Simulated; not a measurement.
**Molecular dynamics of C₃H₄F₂Si (part 1 of 5)**

C₃H₄F₂Si, computed with UKS revPBE/STO-3G.

It belongs to a series of runs on one base structure; here: dynamics from the last frame of an earlier run. Figures and captions count atoms from 1; the log counts them from 0 in places.

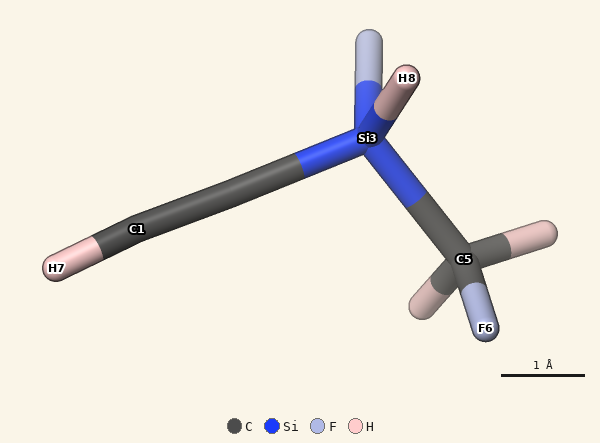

Fig. 1: The starting structure (stick view, seen at a tilt; atoms are numbered from 1 in the order of the input).

**Input file**
```yaml
crystal:
  periodic: [false, false, false]
  atoms:
    - { symbol: C, position_ang: [1.568954, 0.035363, 2.143826] }
    - { symbol: C, position_ang: [0.770568, -0.258555, 1.263098] }
    - { symbol: Si, position_ang: [-0.440243, -0.743282, -0.036212] }
    - { symbol: F, position_ang: [-0.073789, -2.2125, -0.789279] }
    - { symbol: C, position_ang: [-0.541946, 0.684192, -1.317907] }
    - { symbol: F, position_ang: [-1.129944, 1.852199, -0.815629] }
    - { symbol: H, position_ang: [2.268046, 0.411666, 2.938574] }
    - { symbol: H, position_ang: [-1.758485, -0.965297, 0.620997] }
    - { symbol: H, position_ang: [-1.021331, 0.379453, -2.316901] }
    - { symbol: H, position_ang: [0.533584, 0.862655, -1.676839] }
magnetization:
  spin_polarized: true
basis:
  gaussian: { orbitals: STO-3G }
hamiltonian:
  xc: revpbe
md:
  timestep: 0.5
  n_steps: 204
  ensemble: nve
  temperature: 100.0
  initial_velocities: maxwell_boltzmann
  seed: 645779
  masses: [{ species: H, mass: 10.0 }]
```

Run as:
```bash
dft run input.yaml --threads 1 --pin off --max-ram 2048MiB --backend cpu --events-out ev --progress --plain --runs-dir out
```

**The program's output**
```
Engine: dft, aarch64-unknown-linux-gnu
Functional definition: revPBE
  parameter kappa = 1.245
  parameter beta = 0.06672455060314922
  exchange = pbe_x(kappa = kappa, mu = beta*pi^2/3)
  correlation = pbe_c(beta = beta)
546 factors; integrals over basis functions are off by at most 1.1e-5 eV
mean field evaluation 1: about -16271.2978 eV, gradient 1.6e1 eV
mean field evaluation 2: about -16269.2106 eV, gradient 2.6e1 eV
mean field evaluation 4: about -16273.1109 eV, gradient 4.2e0 eV
mean field evaluation 8: about -16273.0507 eV, gradient 4.4e-2 eV
mean field -16273.05070324 eV, -598.0235830741 hartree, gradient 5.0e-5 eV, S^2 0.000000; 0 other end points of the search recorded, 0 dependent functions left out
the calculation of the forces begins
reference -16273.05073018 eV, -598.0235840643 hartree; 27, 27 occupied and 11, 11 virtual orbitals, 546 factors
md step     0: t =     0.00 fs  T =   100.0 K  F+E_penalty+E_count = -16273.05070324 eV  E_kin = 0.103408 eV  conserved = -16272.94729524 eV  (26 SCF iters)
these checks for a lower state are left out or cut short: starts, cluster_reference, orbital_swaps, neighbouring_geometries, increment
546 factors; integrals over basis functions are off by at most 1.1e-5 eV
mean field evaluation 16: about -16273.0528 eV, gradient 1.5e-1 eV
mean field -16273.05297891 eV, -598.0236667033 hartree, gradient 1.9e-5 eV, S^2 0.000000; 0 other end points of the search recorded, 0 dependent functions left out
the calculation of the forces begins
reference -16273.05300586 eV, -598.0236676937 hartree; 27, 27 occupied and 11, 11 virtual orbitals, 546 factors
md step     1: t =     0.50 fs  T =   102.2 K  F+E_penalty+E_count = -16273.05297891 eV  E_kin = 0.105672 eV  conserved = -16272.94730648 eV  (24 SCF iters)
[... from here on the SCF iterations and repeated set-up lines of each step are left out, up to the last step ...]
md step     2: t =     1.00 fs  T =   105.5 K  F+E_penalty+E_count = -16273.05638220 eV  E_kin = 0.109064 eV  conserved = -16272.94731845 eV  (24 SCF iters)
md step     3: t =     1.50 fs  T =   109.7 K  F+E_penalty+E_count = -16273.06072512 eV  E_kin = 0.113396 eV  conserved = -16272.94732959 eV  (24 SCF iters)
md step     4: t =     2.00 fs  T =   114.6 K  F+E_penalty+E_count = -16273.06583196 eV  E_kin = 0.118493 eV  conserved = -16272.94733919 eV  (24 SCF iters)
md step     5: t =     2.50 fs  T =   120.1 K  F+E_penalty+E_count = -16273.07155085 eV  E_kin = 0.124203 eV  conserved = -16272.94734763 eV  (24 SCF iters)
md step     6: t =     3.00 fs  T =   126.1 K  F+E_penalty+E_count = -16273.07775060 eV  E_kin = 0.130395 eV  conserved = -16272.94735537 eV  (24 SCF iters)
md step     7: t =     3.50 fs  T =   132.4 K  F+E_penalty+E_count = -16273.08430825 eV  E_kin = 0.136944 eV  conserved = -16272.94736381 eV  (24 SCF iters)
md step     8: t =     4.00 fs  T =   139.0 K  F+E_penalty+E_count = -16273.09108853 eV  E_kin = 0.143714 eV  conserved = -16272.94737435 eV  (24 SCF iters)
md step     9: t =     4.50 fs  T =   145.6 K  F+E_penalty+E_count = -16273.09792302 eV  E_kin = 0.150535 eV  conserved = -16272.94738789 eV  (25 SCF iters)
md step    10: t =     5.00 fs  T =   152.0 K  F+E_penalty+E_count = -16273.10459506 eV  E_kin = 0.157190 eV  conserved = -16272.94740467 eV  (25 SCF iters)
md step    11: t =     5.50 fs  T =   158.0 K  F+E_penalty+E_count = -16273.11083495 eV  E_kin = 0.163411 eV  conserved = -16272.94742390 eV  (25 SCF iters)
md step    12: t =     6.00 fs  T =   163.3 K  F+E_penalty+E_count = -16273.11633044 eV  E_kin = 0.168886 eV  conserved = -16272.94744472 eV  (25 SCF iters)
md step    13: t =     6.50 fs  T =   167.6 K  F+E_penalty+E_count = -16273.12074946 eV  E_kin = 0.173285 eV  conserved = -16272.94746438 eV  (25 SCF iters)
md step    14: t =     7.00 fs  T =   170.5 K  F+E_penalty+E_count = -16273.12377964 eV  E_kin = 0.176299 eV  conserved = -16272.94748022 eV  (25 SCF iters)
md step    15: t =     7.50 fs  T =   171.8 K  F+E_penalty+E_count = -16273.12517321 eV  E_kin = 0.177684 eV  conserved = -16272.94748882 eV  (25 SCF iters)
md step    16: t =     8.00 fs  T =   171.5 K  F+E_penalty+E_count = -16273.12479434 eV  E_kin = 0.177307 eV  conserved = -16272.94748716 eV  (25 SCF iters)
md step    17: t =     8.50 fs  T =   169.4 K  F+E_penalty+E_count = -16273.12265950 eV  E_kin = 0.175184 eV  conserved = -16272.94747562 eV  (25 SCF iters)
md step    18: t =     9.00 fs  T =   165.8 K  F+E_penalty+E_count = -16273.11895249 eV  E_kin = 0.171499 eV  conserved = -16272.94745367 eV  (25 SCF iters)
md step    19: t =     9.50 fs  T =   161.1 K  F+E_penalty+E_count = -16273.11402233 eV  E_kin = 0.166599 eV  conserved = -16272.94742341 eV  (25 SCF iters)
md step    20: t =    10.00 fs  T =   155.7 K  F+E_penalty+E_count = -16273.10834871 eV  E_kin = 0.160960 eV  conserved = -16272.94738853 eV  (24 SCF iters)
md step    21: t =    10.50 fs  T =   150.0 K  F+E_penalty+E_count = -16273.10248369 eV  E_kin = 0.155130 eV  conserved = -16272.94735380 eV  (27 SCF iters)
md step    22: t =    11.00 fs  T =   144.7 K  F+E_penalty+E_count = -16273.09697711 eV  E_kin = 0.149654 eV  conserved = -16272.94732347 eV  (24 SCF iters)
md step    23: t =    11.50 fs  T =   140.2 K  F+E_penalty+E_count = -16273.09230366 eV  E_kin = 0.145001 eV  conserved = -16272.94730276 eV  (24 SCF iters)
md step    24: t =    12.00 fs  T =   136.8 K  F+E_penalty+E_count = -16273.08879689 eV  E_kin = 0.141504 eV  conserved = -16272.94729266 eV  (24 SCF iters)
md step    25: t =    12.50 fs  T =   134.7 K  F+E_penalty+E_count = -16273.08661802 eV  E_kin = 0.139324 eV  conserved = -16272.94729380 eV  (24 SCF iters)
md step    26: t =    13.00 fs  T =   133.9 K  F+E_penalty+E_count = -16273.08575129 eV  E_kin = 0.138447 eV  conserved = -16272.94730477 eV  (23 SCF iters)
md step    27: t =    13.50 fs  T =   134.1 K  F+E_penalty+E_count = -16273.08603067 eV  E_kin = 0.138709 eV  conserved = -16272.94732165 eV  (23 SCF iters)
md step    28: t =    14.00 fs  T =   135.2 K  F+E_penalty+E_count = -16273.08719177 eV  E_kin = 0.139851 eV  conserved = -16272.94734108 eV  (23 SCF iters)
md step    29: t =    14.50 fs  T =   136.9 K  F+E_penalty+E_count = -16273.08892892 eV  E_kin = 0.141569 eV  conserved = -16272.94736024 eV  (25 SCF iters)
md step    30: t =    15.00 fs  T =   138.8 K  F+E_penalty+E_count = -16273.09094590 eV  E_kin = 0.143570 eV  conserved = -16272.94737573 eV  (24 SCF iters)
md step    31: t =    15.50 fs  T =   140.8 K  F+E_penalty+E_count = -16273.09299595 eV  E_kin = 0.145609 eV  conserved = -16272.94738729 eV  (25 SCF iters)
md step    32: t =    16.00 fs  T =   142.6 K  F+E_penalty+E_count = -16273.09489525 eV  E_kin = 0.147500 eV  conserved = -16272.94739538 eV  (25 SCF iters)
md step    33: t =    16.50 fs  T =   144.2 K  F+E_penalty+E_count = -16273.09651862 eV  E_kin = 0.149118 eV  conserved = -16272.94740066 eV  (25 SCF iters)
md step    34: t =    17.00 fs  T =   145.4 K  F+E_penalty+E_count = -16273.09778272 eV  E_kin = 0.150378 eV  conserved = -16272.94740497 eV  (25 SCF iters)
md step    35: t =    17.50 fs  T =   146.2 K  F+E_penalty+E_count = -16273.09862087 eV  E_kin = 0.151211 eV  conserved = -16272.94740948 eV  (25 SCF iters)
md step    36: t =    18.00 fs  T =   146.6 K  F+E_penalty+E_count = -16273.09896239 eV  E_kin = 0.151548 eV  conserved = -16272.94741487 eV  (25 SCF iters)
md step    37: t =    18.50 fs  T =   146.3 K  F+E_penalty+E_count = -16273.09872045 eV  E_kin = 0.151300 eV  conserved = -16272.94742092 eV  (25 SCF iters)
md step    38: t =    19.00 fs  T =   145.4 K  F+E_penalty+E_count = -16273.09779396 eV  E_kin = 0.150367 eV  conserved = -16272.94742738 eV  (25 SCF iters)
md step    39: t =    19.50 fs  T =   143.7 K  F+E_penalty+E_count = -16273.09608008 eV  E_kin = 0.148648 eV  conserved = -16272.94743258 eV  (25 SCF iters)
md step    40: t =    20.00 fs  T =   141.3 K  F+E_penalty+E_count = -16273.09349878 eV  E_kin = 0.146065 eV  conserved = -16272.94743413 eV  (24 SCF iters)
md step    41: t =    20.50 fs  T =   137.9 K  F+E_penalty+E_count = -16273.09002339 eV  E_kin = 0.142593 eV  conserved = -16272.94743056 eV  (25 SCF iters)
md step    42: t =    21.00 fs  T =   133.7 K  F+E_penalty+E_count = -16273.08570733 eV  E_kin = 0.138287 eV  conserved = -16272.94742042 eV  (24 SCF iters)
md step    43: t =    21.50 fs  T =   128.9 K  F+E_penalty+E_count = -16273.08070543 eV  E_kin = 0.133302 eV  conserved = -16272.94740367 eV  (23 SCF iters)
md step    44: t =    22.00 fs  T =   123.7 K  F+E_penalty+E_count = -16273.07527957 eV  E_kin = 0.127899 eV  conserved = -16272.94738056 eV  (27 SCF iters)
md step    45: t =    22.50 fs  T =   118.4 K  F+E_penalty+E_count = -16273.06979052 eV  E_kin = 0.122437 eV  conserved = -16272.94735321 eV  (24 SCF iters)
md step    46: t =    23.00 fs  T =   113.5 K  F+E_penalty+E_count = -16273.06466922 eV  E_kin = 0.117345 eV  conserved = -16272.94732408 eV  (24 SCF iters)
md step    47: t =    23.50 fs  T =   109.4 K  F+E_penalty+E_count = -16273.06037525 eV  E_kin = 0.113079 eV  conserved = -16272.94729655 eV  (25 SCF iters)
md step    48: t =    24.00 fs  T =   106.4 K  F+E_penalty+E_count = -16273.05734404 eV  E_kin = 0.110070 eV  conserved = -16272.94727398 eV  (25 SCF iters)
md step    49: t =    24.50 fs  T =   105.1 K  F+E_penalty+E_count = -16273.05593274 eV  E_kin = 0.108673 eV  conserved = -16272.94725939 eV  (24 SCF iters)
md step    50: t =    25.00 fs  T =   105.5 K  F+E_penalty+E_count = -16273.05637252 eV  E_kin = 0.109118 eV  conserved = -16272.94725481 eV  (24 SCF iters)
md step    51: t =    25.50 fs  T =   107.8 K  F+E_penalty+E_count = -16273.05873591 eV  E_kin = 0.111475 eV  conserved = -16272.94726102 eV  (24 SCF iters)
md step    52: t =    26.00 fs  T =   111.8 K  F+E_penalty+E_count = -16273.06292461 eV  E_kin = 0.115647 eV  conserved = -16272.94727729 eV  (25 SCF iters)
md step    53: t =    26.50 fs  T =   117.4 K  F+E_penalty+E_count = -16273.06868027 eV  E_kin = 0.121379 eV  conserved = -16272.94730164 eV  (25 SCF iters)
md step    54: t =    27.00 fs  T =   124.1 K  F+E_penalty+E_count = -16273.07561569 eV  E_kin = 0.128285 eV  conserved = -16272.94733114 eV  (25 SCF iters)
md step    55: t =    27.50 fs  T =   131.4 K  F+E_penalty+E_count = -16273.08326100 eV  E_kin = 0.135899 eV  conserved = -16272.94736245 eV  (25 SCF iters)
md step    56: t =    28.00 fs  T =   139.0 K  F+E_penalty+E_count = -16273.09111663 eV  E_kin = 0.143724 eV  conserved = -16272.94739236 eV  (25 SCF iters)
md step    57: t =    28.50 fs  T =   146.3 K  F+E_penalty+E_count = -16273.09870431 eV  E_kin = 0.151286 eV  conserved = -16272.94741824 eV  (25 SCF iters)
md step    58: t =    29.00 fs  T =   153.0 K  F+E_penalty+E_count = -16273.10560862 eV  E_kin = 0.158170 eV  conserved = -16272.94743849 eV  (25 SCF iters)
md step    59: t =    29.50 fs  T =   158.6 K  F+E_penalty+E_count = -16273.11150365 eV  E_kin = 0.164051 eV  conserved = -16272.94745244 eV  (25 SCF iters)
md step    60: t =    30.00 fs  T =   163.1 K  F+E_penalty+E_count = -16273.11616333 eV  E_kin = 0.168703 eV  conserved = -16272.94746050 eV  (25 SCF iters)
md step    61: t =    30.50 fs  T =   166.3 K  F+E_penalty+E_count = -16273.11945594 eV  E_kin = 0.171992 eV  conserved = -16272.94746399 eV  (25 SCF iters)
md step    62: t =    31.00 fs  T =   168.1 K  F+E_penalty+E_count = -16273.12132589 eV  E_kin = 0.173862 eV  conserved = -16272.94746404 eV  (25 SCF iters)
md step    63: t =    31.50 fs  T =   168.6 K  F+E_penalty+E_count = -16273.12177061 eV  E_kin = 0.174308 eV  conserved = -16272.94746239 eV  (25 SCF iters)
md step    64: t =    32.00 fs  T =   167.6 K  F+E_penalty+E_count = -16273.12081506 eV  E_kin = 0.173355 eV  conserved = -16272.94746032 eV  (25 SCF iters)
md step    65: t =    32.50 fs  T =   165.4 K  F+E_penalty+E_count = -16273.11849222 eV  E_kin = 0.171034 eV  conserved = -16272.94745850 eV  (25 SCF iters)
md step    66: t =    33.00 fs  T =   161.9 K  F+E_penalty+E_count = -16273.11483308 eV  E_kin = 0.167376 eV  conserved = -16272.94745673 eV  (27 SCF iters)
md step    67: t =    33.50 fs  T =   157.1 K  F+E_penalty+E_count = -16273.10986949 eV  E_kin = 0.162415 eV  conserved = -16272.94745406 eV  (25 SCF iters)
md step    68: t =    34.00 fs  T =   151.1 K  F+E_penalty+E_count = -16273.10364879 eV  E_kin = 0.156200 eV  conserved = -16272.94744840 eV  (25 SCF iters)
md step    69: t =    34.50 fs  T =   143.9 K  F+E_penalty+E_count = -16273.09626063 eV  E_kin = 0.148822 eV  conserved = -16272.94743865 eV  (25 SCF iters)
md step    70: t =    35.00 fs  T =   135.8 K  F+E_penalty+E_count = -16273.08786420 eV  E_kin = 0.140441 eV  conserved = -16272.94742311 eV  (25 SCF iters)
md step    71: t =    35.50 fs  T =   127.0 K  F+E_penalty+E_count = -16273.07871474 eV  E_kin = 0.131314 eV  conserved = -16272.94740061 eV  (25 SCF iters)
md step    72: t =    36.00 fs  T =   117.8 K  F+E_penalty+E_count = -16273.06917800 eV  E_kin = 0.121807 eV  conserved = -16272.94737141 eV  (24 SCF iters)
md step    73: t =    36.50 fs  T =   108.7 K  F+E_penalty+E_count = -16273.05972485 eV  E_kin = 0.112388 eV  conserved = -16272.94733725 eV  (24 SCF iters)
md step    74: t =    37.00 fs  T =   100.2 K  F+E_penalty+E_count = -16273.05090248 eV  E_kin = 0.103602 eV  conserved = -16272.94730089 eV  (24 SCF iters)
md step    75: t =    37.50 fs  T =    92.9 K  F+E_penalty+E_count = -16273.04328531 eV  E_kin = 0.096018 eV  conserved = -16272.94726736 eV  (24 SCF iters)
md step    76: t =    38.00 fs  T =    87.2 K  F+E_penalty+E_count = -16273.03740598 eV  E_kin = 0.090165 eV  conserved = -16272.94724079 eV  (24 SCF iters)
md step    77: t =    38.50 fs  T =    83.6 K  F+E_penalty+E_count = -16273.03368567 eV  E_kin = 0.086461 eV  conserved = -16272.94722467 eV  (24 SCF iters)
md step    78: t =    39.00 fs  T =    82.3 K  F+E_penalty+E_count = -16273.03237423 eV  E_kin = 0.085152 eV  conserved = -16272.94722227 eV  (24 SCF iters)
md step    79: t =    39.50 fs  T =    83.4 K  F+E_penalty+E_count = -16273.03350903 eV  E_kin = 0.086275 eV  conserved = -16272.94723372 eV  (24 SCF iters)
md step    80: t =    40.00 fs  T =    86.7 K  F+E_penalty+E_count = -16273.03690922 eV  E_kin = 0.089651 eV  conserved = -16272.94725781 eV  (24 SCF iters)
md step    81: t =    40.50 fs  T =    91.8 K  F+E_penalty+E_count = -16273.04219872 eV  E_kin = 0.094908 eV  conserved = -16272.94729057 eV  (24 SCF iters)
md step    82: t =    41.00 fs  T =    98.2 K  F+E_penalty+E_count = -16273.04885992 eV  E_kin = 0.101532 eV  conserved = -16272.94732809 eV  (25 SCF iters)
md step    83: t =    41.50 fs  T =   105.3 K  F+E_penalty+E_count = -16273.05629994 eV  E_kin = 0.108933 eV  conserved = -16272.94736648 eV  (25 SCF iters)
md step    84: t =    42.00 fs  T =   112.7 K  F+E_penalty+E_count = -16273.06391846 eV  E_kin = 0.116517 eV  conserved = -16272.94740103 eV  (25 SCF iters)
md step    85: t =    42.50 fs  T =   119.7 K  F+E_penalty+E_count = -16273.07117017 eV  E_kin = 0.123741 eV  conserved = -16272.94742958 eV  (25 SCF iters)
md step    86: t =    43.00 fs  T =   125.9 K  F+E_penalty+E_count = -16273.07760452 eV  E_kin = 0.130154 eV  conserved = -16272.94745088 eV  (25 SCF iters)
md step    87: t =    43.50 fs  T =   131.0 K  F+E_penalty+E_count = -16273.08288761 eV  E_kin = 0.135422 eV  conserved = -16272.94746574 eV  (25 SCF iters)
md step    88: t =    44.00 fs  T =   134.7 K  F+E_penalty+E_count = -16273.08680010 eV  E_kin = 0.139327 eV  conserved = -16272.94747314 eV  (27 SCF iters)
md step    89: t =    44.50 fs  T =   137.1 K  F+E_penalty+E_count = -16273.08923041 eV  E_kin = 0.141755 eV  conserved = -16272.94747510 eV  (26 SCF iters)
md step    90: t =    45.00 fs  T =   138.0 K  F+E_penalty+E_count = -16273.09015254 eV  E_kin = 0.142679 eV  conserved = -16272.94747315 eV  (25 SCF iters)
md step    91: t =    45.50 fs  T =   137.5 K  F+E_penalty+E_count = -16273.08960638 eV  E_kin = 0.142139 eV  conserved = -16272.94746766 eV  (25 SCF iters)
md step    92: t =    46.00 fs  T =   135.6 K  F+E_penalty+E_count = -16273.08768496 eV  E_kin = 0.140225 eV  conserved = -16272.94745993 eV  (25 SCF iters)
md step    93: t =    46.50 fs  T =   132.6 K  F+E_penalty+E_count = -16273.08452355 eV  E_kin = 0.137074 eV  conserved = -16272.94744932 eV  (25 SCF iters)
md step    94: t =    47.00 fs  T =   128.5 K  F+E_penalty+E_count = -16273.08030046 eV  E_kin = 0.132865 eV  conserved = -16272.94743531 eV  (25 SCF iters)
md step    95: t =    47.50 fs  T =   123.6 K  F+E_penalty+E_count = -16273.07524099 eV  E_kin = 0.127823 eV  conserved = -16272.94741796 eV  (25 SCF iters)
md step    96: t =    48.00 fs  T =   118.2 K  F+E_penalty+E_count = -16273.06962171 eV  E_kin = 0.122225 eV  conserved = -16272.94739716 eV  (25 SCF iters)
md step    97: t =    48.50 fs  T =   112.6 K  F+E_penalty+E_count = -16273.06377314 eV  E_kin = 0.116400 eV  conserved = -16272.94737312 eV  (25 SCF iters)
md step    98: t =    49.00 fs  T =   107.1 K  F+E_penalty+E_count = -16273.05807578 eV  E_kin = 0.110729 eV  conserved = -16272.94734683 eV  (24 SCF iters)
md step    99: t =    49.50 fs  T =   102.1 K  F+E_penalty+E_count = -16273.05294617 eV  E_kin = 0.105626 eV  conserved = -16272.94731989 eV  (24 SCF iters)
md step   100: t =    50.00 fs  T =    98.2 K  F+E_penalty+E_count = -16273.04881193 eV  E_kin = 0.101517 eV  conserved = -16272.94729446 eV  (24 SCF iters)
md step   101: t =    50.50 fs  T =    95.5 K  F+E_penalty+E_count = -16273.04607694 eV  E_kin = 0.098804 eV  conserved = -16272.94727297 eV  (24 SCF iters)
md step   102: t =    51.00 fs  T =    94.6 K  F+E_penalty+E_count = -16273.04508038 eV  E_kin = 0.097822 eV  conserved = -16272.94725841 eV  (24 SCF iters)
md step   103: t =    51.50 fs  T =    95.5 K  F+E_penalty+E_count = -16273.04605350 eV  E_kin = 0.098800 eV  conserved = -16272.94725325 eV  (24 SCF iters)
md step   104: t =    52.00 fs  T =    98.5 K  F+E_penalty+E_count = -16273.04908233 eV  E_kin = 0.101824 eV  conserved = -16272.94725834 eV  (24 SCF iters)
md step   105: t =    52.50 fs  T =   103.3 K  F+E_penalty+E_count = -16273.05408569 eV  E_kin = 0.106811 eV  conserved = -16272.94727430 eV  (24 SCF iters)
md step   106: t =    53.00 fs  T =   109.8 K  F+E_penalty+E_count = -16273.06080901 eV  E_kin = 0.113509 eV  conserved = -16272.94730007 eV  (24 SCF iters)
md step   107: t =    53.50 fs  T =   117.5 K  F+E_penalty+E_count = -16273.06884137 eV  E_kin = 0.121508 eV  conserved = -16272.94733349 eV  (24 SCF iters)
md step   108: t =    54.00 fs  T =   126.0 K  F+E_penalty+E_count = -16273.07765199 eV  E_kin = 0.130281 eV  conserved = -16272.94737084 eV  (25 SCF iters)
md step   109: t =    54.50 fs  T =   134.6 K  F+E_penalty+E_count = -16273.08664446 eV  E_kin = 0.139236 eV  conserved = -16272.94740841 eV  (25 SCF iters)
md step   110: t =    55.00 fs  T =   142.9 K  F+E_penalty+E_count = -16273.09521774 eV  E_kin = 0.147775 eV  conserved = -16272.94744234 eV  (27 SCF iters)
md step   111: t =    55.50 fs  T =   150.2 K  F+E_penalty+E_count = -16273.10282746 eV  E_kin = 0.155358 eV  conserved = -16272.94746943 eV  (24 SCF iters)
```

Run time: the revPBE/STO-3G dynamics run behind this (10 atoms in its input) took 17 min (wall time) on one thread of Arm Neoverse N1, with a peak memory of 0.12 GiB. The host was shared with other jobs. The program was a development build.
